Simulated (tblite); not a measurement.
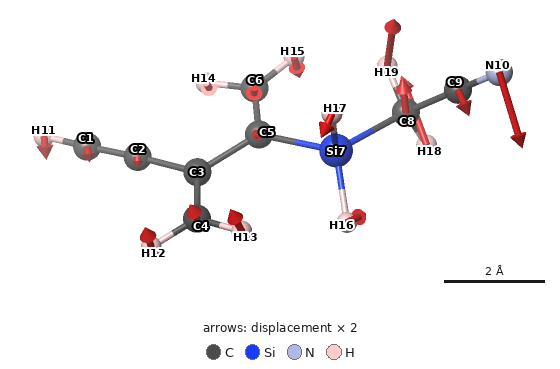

A relaxation of C₈H₉NSi. The starting structure is drawn; red arrows show the displacements, 2 times their true length. The two geometries are superimposed by the best rigid fit.

The picture is a ball-and-stick view, seen from a free direction.

The calculation used GFN2-xTB geometry optimisation, gas phase in tblite. 

Question: Describe the change and its energy.

Answer: N10 moves most after the best rigid fit: 0.82 Å. By element the largest moves are N 0.82 Å, H 0.79 Å, C 0.38 Å, Si 0.05 Å. Some distances before and after: C8–C9 1.486 → 1.426 Å, Si7–C8 1.859 → 1.918 Å, C5–Si7 1.835 → 1.893 Å, C2–C3 1.448 → 1.422 Å. Bond angles that change, for instance: C5–C6–H14 116.1° → 121.9°, C8–Si7–H16 112.1° → 107.7°, C3–C5–C6 116.2° → 119.9°. Among other motions, groups turn about Si7–C8 by about 25°. Over 95 geometry steps the energy falls by 8.85 kcal/mol. Cost: 1.5 s on 1 thread of Arm Neoverse N1, on a shared host.
